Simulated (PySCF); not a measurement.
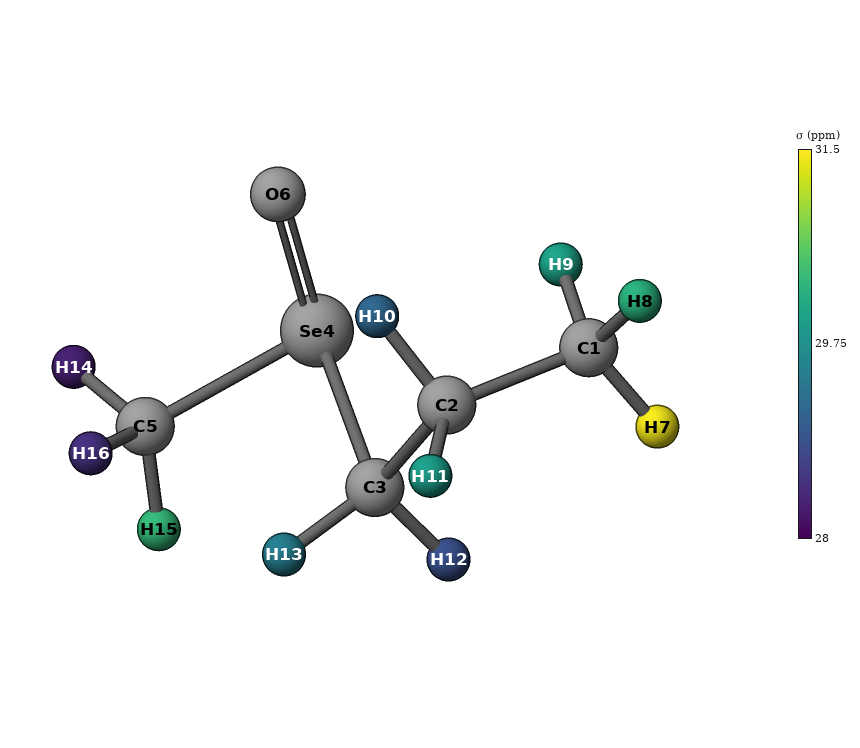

Atoms are coloured by their isotropic NMR shieldings (H only, the others grey). Geometry: a frame of a GFN2-xTB molecular-dynamics simulation, not a minimum. Properties computed with GIAO PBE0/pcSseg-1 NMR shielding, non-relativistic, gas phase (PySCF 2.14.0).

Question: Which H atom is the most shielded (lowest chemical shift)?

Answer: H7 (31.42 ppm).

Question: Which H atom is the least shielded (highest chemical shift)?

Answer: H14 (28.34 ppm).

Question: How wide is the range of H shifts?

Answer: 3.08 ppm.

Give the isotropic NMR shieldings of the H atoms atom by atom.

```tsv
atom	σ (ppm)
H7	31.42
H8	30.23
H9	30.00
H10	29.16
H11	29.93
H12	28.86
H13	29.48
H14	28.34
H15	30.33
H16	28.50
```

Run time: the PBE0/pcSseg-1 NMR shielding run behind this (16 atoms in its input) took 70 s of wall time on one thread (processor not recorded).
